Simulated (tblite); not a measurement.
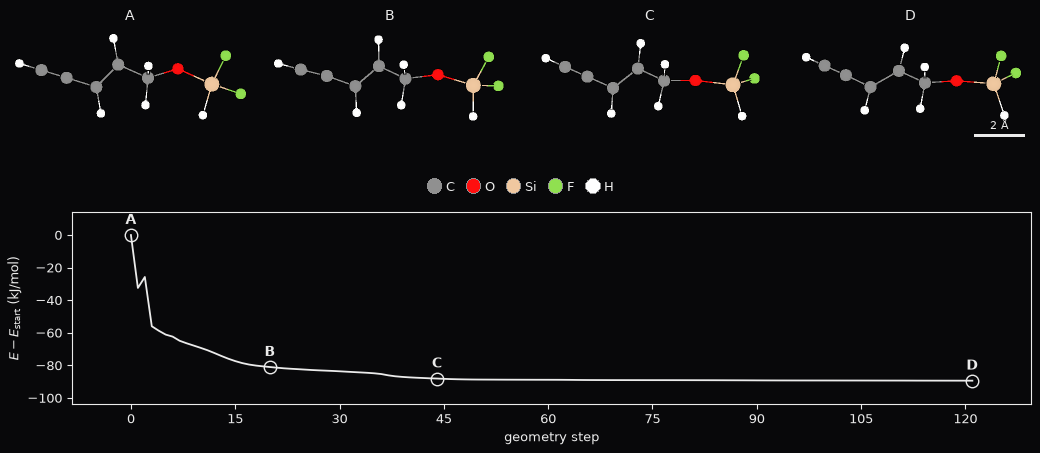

Frames of a relaxation of C5H6F2OSi, marked on the history of the run. The picture is a ball-and-stick view, seen at a tilt.

These are results of GFN2-xTB geometry optimisation, gas phase in tblite, not measurements. 

What happens along the run?

Answer. The largest move after the best rigid fit is that of an H atom, 0.90 Å. Largest moves by element: H 0.90 Å, F 0.87 Å, O 0.52 Å, C 0.32 Å, Si 0.13 Å. Near-neighbour distances that change, for instance: O–Si 1.711 → 1.593 Å, F–Si 1.695 → 1.585 Å, F–Si 1.681 → 1.599 Å, H–Si 1.473 → 1.439 Å. Bond angles that change, for instance: C–O–Si 112.8° → 133.5°, C–C–H 124.1° → 115.3°, O–Si–H 110.1° → 117.8°. Among other motions, groups turn about O–Si by about 40°. The energy falls by 89.4 kJ/mol in 121 geometry steps. The run took 0.51 s on 1 thread of AMD EPYC 9R45, on a shared host. From step 0 to 20: an H atom moves most (0.41 Å), energy −81.0 kJ/mol. From step 20 to 44: an H atom moves most (0.46 Å), energy −7.05 kJ/mol. From step 44 to 121: an H atom moves most (0.40 Å), energy −1.32 kJ/mol.

| step | E − E(0), kJ/mol |
| --- | --- |
| 0 | 0.00 |
| 1 | -32.46 |
| 2 | -25.73 |
| 3 | -55.97 |
| 4 | -58.72 |
| 5 | -61.10 |
| 6 | -62.34 |
| 7 | -64.88 |
| 8 | -66.42 |
| 9 | -67.80 |
| 10 | -69.20 |
| 16 | -78.57 |
| 22 | -81.78 |
| 28 | -83.22 |
| 33 | -84.31 |
| 39 | -87.05 |
| 45 | -88.26 |
| 51 | -88.71 |
| 57 | -88.80 |
| 63 | -88.88 |
| 68 | -89.01 |
| 74 | -89.05 |
| 80 | -89.07 |
| 86 | -89.13 |
| 92 | -89.22 |
| 98 | -89.26 |
| 103 | -89.28 |
| 109 | -89.31 |
| 115 | -89.35 |
| 121 | -89.37 |
